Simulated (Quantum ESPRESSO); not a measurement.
# 1T-HfTe2, 1 layer: a series in biaxial strain, part 3 of 7

What law, if any, do the results for 1T-HfTe2, 1 layer follow against biaxial strain?

Quantum ESPRESSO 7.5; plane-wave DFT, PBE, GBRV ultrasoft pseudopotentials.

So far. Step 2 (Relaxing cell and ions of the reference):  The last row is no step: it is a fresh SCF in the final cell with a new plane-wave basis, +1 meV from the row before. Step 3 (Relaxation with pw.x, -4 %): The relaxation lowers the energy by 18 meV an atom.

## (4) Self-consistent run, -4 %

The self-consistent run of this member.

Input file m0.scf.in:

```
&control
  prefix = 'm0.scf'
  outdir = './out'
  pseudo_dir = './pseudo'
  calculation = 'scf'
  tprnfor = .true.
/
&system
  ibrav = 0
  nat = 3
  ntyp = 2
  ecutwfc = 40
  ecutrho = 200
  occupations = 'smearing'
  smearing = 'fd'
  degauss = 0.002
  nbnd = 16
/
&electrons
  conv_thr = 1e-09
  mixing_beta = 0.4
  electron_maxstep = 120
  mixing_mode = 'plain'
/
ATOMIC_SPECIES
  Te  127.6000  te_pbe_v1.uspp.F.UPF
  Hf  178.4900  hf_pbe_v1.uspp.F.UPF
CELL_PARAMETERS angstrom
  3.82730872800000 0.00000000000000 0.00000000000000
  -1.91365436352000 3.31454658624000 0.00000000000000
  0.00000000000000 0.00000000000000 18.79314733000000
ATOMIC_POSITIONS crystal
  Te  0.666666666700 0.333333333300 0.402169896800
  Hf  0.000000000000 0.000000000000 0.500000000000
  Te  0.333333333300 0.666666666700 0.597830103200
K_POINTS automatic
  12 12 1 0 0 0
```

Launch:

```sh
$ OMP_NUM_THREADS=1 mpirun -n 4 pw.x -nk 4 -in m0.scf.in > m0.scf.out
```

The program printed:

```text
[banner, memory and clock lines left out]
Program PWSCF v.7.5 starts
[citation notice left out]

[...]
Message from routine setup:
[...]
bravais-lattice index     =            0
     lattice parameter (alat)  =       7.2326  a.u.
     unit-cell volume          =    1608.8433 (a.u.)^3
     number of atoms/cell      =            3
     number of atomic types    =            2
     number of electrons       =        24.00
     number of Kohn-Sham states=           16
     kinetic-energy cutoff     =      40.0000  Ry
     charge density cutoff     =     200.0000  Ry
     scf convergence threshold =      1.0E-09
     mixing beta               =       0.4000
     number of iterations used =            8  plain     mixing
     Exchange-correlation= SLA  PW   PBE  PBE
                           (   1   4   3   4   0   0   0)

[...]
PseudoPot. # 1 for Te read from file:
     ./pseudo/te_pbe_v1.uspp.F.UPF
     Pseudo is Ultrasoft + core correction, Zval =  6.0
     Generated by new atomic code, or converted to UPF format
     Using radial grid of  891 points,  5 beta functions with:
                l(1) =   0
                l(2) =   0
                l(3) =   1
                l(4) =   1
                l(5) =   2
     Q(r) pseudized with  6 coefficients,  rinner =    1.800   1.800   1.800
                                                       1.800   1.800

     PseudoPot. # 2 for Hf read from file:
     ./pseudo/hf_pbe_v1.uspp.F.UPF
     Pseudo is Ultrasoft + core correction, Zval = 12.0
     Generated by new atomic code, or converted to UPF format
     Using radial grid of  921 points,  8 beta functions with:
                l(1) =   0
                l(2) =   0
                l(3) =   0
                l(4) =   1
                l(5) =   1
                l(6) =   2
                l(7) =   2
                l(8) =   3
     Q(r) pseudized with  6 coefficients,  rinner =    1.200   1.200   1.200
                                                       1.200   1.200   1.200
                                                       1.200

     atomic species   valence    mass     pseudopotential
     Te                6.00   127.60000     Te( 1.00)
     Hf               12.00   178.49000     Hf( 1.00)

     12 Sym. Ops., with inversion, found

[...]
number of k points=    19  Fermi-Dirac smearing, width (Ry)=  0.0020
[...]
Dense  grid:    76815 G-vectors     FFT dimensions: (  36,  36, 160)

     Smooth grid:    55133 G-vectors     FFT dimensions: (  30,  30, 144)

     Check: negative core charge=   -0.000010

     Initial potential from superposition of free atoms

     starting charge      21.9996, renormalised to      24.0000

     negative rho (up, down):  1.172E-01 0.000E+00
     Starting wfcs are   21 randomized atomic wfcs

     per-process dynamical memory:    64.4 Mb

     Self-consistent Calculation

     iteration #  1     ecut=    40.00 Ry     beta= 0.40
     Davidson diagonalization with overlap
     ethr =  1.00E-02,  avg # of iterations =  2.7

     negative rho (up, down):  1.129E-01 0.000E+00

     total energy              =    -212.07620271 Ry
     estimated scf accuracy    <       1.15360894 Ry

     iteration #  2     ecut=    40.00 Ry     beta= 0.40
[...]
negative rho (up, down):  1.118E-01 0.000E+00

[...]
total energy              =    -212.09351091 Ry
     estimated scf accuracy    <       0.15000373 Ry

     iteration #  3     ecut=    40.00 Ry     beta= 0.40
[...]
negative rho (up, down):  1.119E-01 0.000E+00

[...]
total energy              =    -212.12972092 Ry
     estimated scf accuracy    <       0.10680258 Ry

     iteration #  4     ecut=    40.00 Ry     beta= 0.40
[...]
negative rho (up, down):  1.127E-01 0.000E+00

[...]
total energy              =    -212.13768505 Ry
     estimated scf accuracy    <       0.00859857 Ry

     iteration #  5     ecut=    40.00 Ry     beta= 0.40
[...]
negative rho (up, down):  1.129E-01 0.000E+00

[...]
total energy              =    -212.13872785 Ry
     estimated scf accuracy    <       0.00734144 Ry

     iteration #  6     ecut=    40.00 Ry     beta= 0.40
[...]
negative rho (up, down):  1.131E-01 0.000E+00

[...]
total energy              =    -212.14027017 Ry
     estimated scf accuracy    <       0.00021290 Ry

[...]
iteration # 10     ecut=    40.00 Ry     beta= 0.40
[...]
negative rho (up, down):  1.131E-01 0.000E+00

[...]
total energy              =    -212.14025172 Ry
     estimated scf accuracy    <       0.00000098 Ry

     iteration # 11     ecut=    40.00 Ry     beta= 0.40
[...]
negative rho (up, down):  1.131E-01 0.000E+00

[...]
total energy              =    -212.14025163 Ry
     estimated scf accuracy    <       0.00000025 Ry

     iteration # 12     ecut=    40.00 Ry     beta= 0.40
[...]
negative rho (up, down):  1.131E-01 0.000E+00

[...]
total energy              =    -212.14025171 Ry
     estimated scf accuracy    <       0.00000021 Ry

     iteration # 13     ecut=    40.00 Ry     beta= 0.40
[...]
negative rho (up, down):  1.131E-01 0.000E+00

[...]
End of self-consistent calculation

          k = 0.0000 0.0000 0.0000 (  6893 PWs)   bands (ev):

   -62.5684 -31.1750 -31.1735 -31.1735 -12.0014 -11.0655  -4.6285  -1.6090
    -1.5553  -1.5553   0.8488   0.8488   0.9726   1.2942   1.2942   3.5596

          k = 0.0000 0.0962 0.0000 (  6901 PWs)   bands (ev):

   -62.5682 -31.1802 -31.1751 -31.1737 -11.9217 -11.0292  -4.5314  -2.1020
    -1.5357  -1.2031  -0.0596   0.4044   1.0291   1.6198   1.7280   3.6995

[...]
the Fermi energy is     0.0962 ev

!    total energy              =    -212.14025174 Ry
     estimated scf accuracy    <          2.6E-10 Ry
     smearing contrib. (-TS)   =      -0.00010257 Ry
     internal energy E=F+TS    =    -212.14014917 Ry

     The total energy is F=E-TS. E is the sum of the following terms:
     one-electron contribution =    -541.43542826 Ry
     hartree contribution      =     271.36333264 Ry
     xc contribution           =    -104.65752166 Ry
     ewald contribution        =     162.58946811 Ry

     convergence has been achieved in  13 iterations

     negative rho (up, down):  1.131E-01 0.000E+00

     Forces acting on atoms (cartesian axes, Ry/au):

     atom    1 type  1   force =     0.00000000    0.00000000    0.00004480
     atom    2 type  2   force =    -0.00000000    0.00000000    0.00000000
     atom    3 type  1   force =     0.00000000    0.00000000   -0.00004480

     Total force =     0.000063     Total SCF correction =     0.000036
     SCF correction compared to forces is large: reduce conv_thr to get better values

[...]
```

Run time: 19 s. Hardware: 4 MPI ranks of Arm Neoverse V1, shared host; peak memory 0.89 GiB.

This step gave:

- free energy: -2886.3152 eV
- energy at zero smearing: -2886.3145 eV
- Fermi energy: 0.0962 eV
- valence top, on the run's zero: 0.8488 eV
- conduction bottom, on the run's zero: 9.77e-4 eV

By band count these two levels touch or overlap: there is no gap, and they are no band edges.

## (5) Potential by pp.x, -4 %

plot_num = 11 writes the bare and Hartree potential, from which vacuum levels or, in a crystal, the mean potential are read.

Input file m0.pot.in:

```
&inputpp
  prefix = 'm0.scf'
  outdir = './out'
  filplot = 'm0.pot.dat'
  plot_num = 11
/
```

Launch:

```sh
$ OMP_NUM_THREADS=1 mpirun -n 4 pp.x -in m0.pot.in > m0.pot.out
```

The program printed:

```text
[banner, memory and clock lines left out]
Program POST-PROC v.7.5 starts

          URL

     ./out/m0.scf.save/

     IMPORTANT: XC functional enforced from input :
     Exchange-correlation= PBE
                           (   1   4   3   4   0   0   0)
     Any further DFT definition will be discarded
     Please, verify this is what you really want

     Check: negative core charge=   -0.000010

     negative rho (up, down):  1.131E-01 0.000E+00

     Calling punch_plot, plot_num =  11
     Writing data to file  m0.pot.dat
     Message from routine chdens:
     namelist plot not found or invalid, exiting
```

Run time: 1.1 s. Hardware: 4 MPI ranks; peak memory 0.15 GiB; 4.1 s of CPU time.

This step gave:

- work function of the upper face: 4.671 eV
- slope of the potential above: 1.61e-4 eV/Å
- upper vacuum line continued to the top atoms, over the Fermi level: 4.671 eV
- work function of the lower face: 4.671 eV
- slope of the potential below: -9.57e-5 eV/Å
- lower vacuum line continued to the bottom atoms, over the Fermi level: 4.671 eV

Electrostatic potential energy of an electron; zero at the Fermi level. Table of potential energy, planar mean by z:

| z (Å) | potential energy, planar mean (eV) |
| --- | --- |
| 0 | 4.67 |
| 1 | 4.67 |
| 2 | 4.67 |
| 3 | 4.67 |
| 4 | 4.67 |
| 5 | 4.63 |
| 6 | 3.98 |
| 7 | 7.93 |
| 8 | 10.3 |
| 9 | -5.09 |
| 10 | -4.59 |
| 11 | 16.3 |
| 12 | 2.87 |
| 13 | 4.28 |
| 14 | 4.65 |
| 15 | 4.67 |
| 16 | 4.67 |
| 17 | 4.67 |
| 18 | 4.67 |

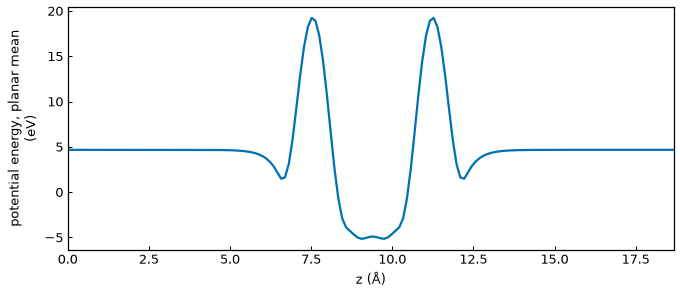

Potential energy, planar mean against z.

(Part 3 of 7 ends here.)

[Logs are printed without paths, hosts, clocks, repeated set-up lines and the standing remarks that a program may print on its own settings, such as how far it seeks lower states.]

[Hosts, paths, dates, database ids (printed as entryN), source tags and the programs' standing remarks are cut or masked in the printed files.]

[Maps of the electrostatic potential energy from the unnamed code leave out the sawtooth potential of an applied field or a dipole correction, so their vacuum need not be flat; planar profiles and work functions include it.]
